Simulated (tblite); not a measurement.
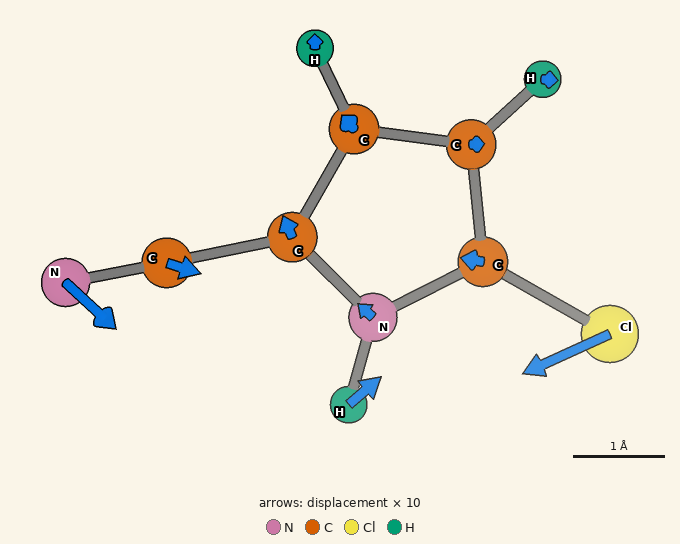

A relaxation of C₅H₃ClN₂. The starting structure is drawn; blue arrows show the displacements, magnified 10 times. The two geometries are superimposed by the best rigid fit.

Style: ball-and-stick. Shown from a free direction.

Theory: tblite 0.8.0, GFN2-xTB geometry optimisation, gas phase. 

Question: What happened in the run?

Answer: The largest move after the best rigid fit is that of the Cl atom, 0.11 Å. Largest moves by element: Cl 0.11 Å, N 0.09 Å, H 0.05 Å, C 0.04 Å. Near-neighbour distances that change, for instance: C–C 1.440 → 1.398 Å, C–C 1.362 → 1.402 Å, C–Cl 1.741 → 1.707 Å, H–N 1.035 → 1.007 Å. Bond angles that change, for instance: C–N–H 122.4° → 125.7°, C–N–H 128.6° → 125.7°, Cl–C–N 123.0° → 120.5°. After 28 geometry steps the energy has fallen by 14.5 kJ/mol. Cost: 0.17 s on 1 thread of Intel(R) Xeon(R) Platinum 8488C, on a shared host.
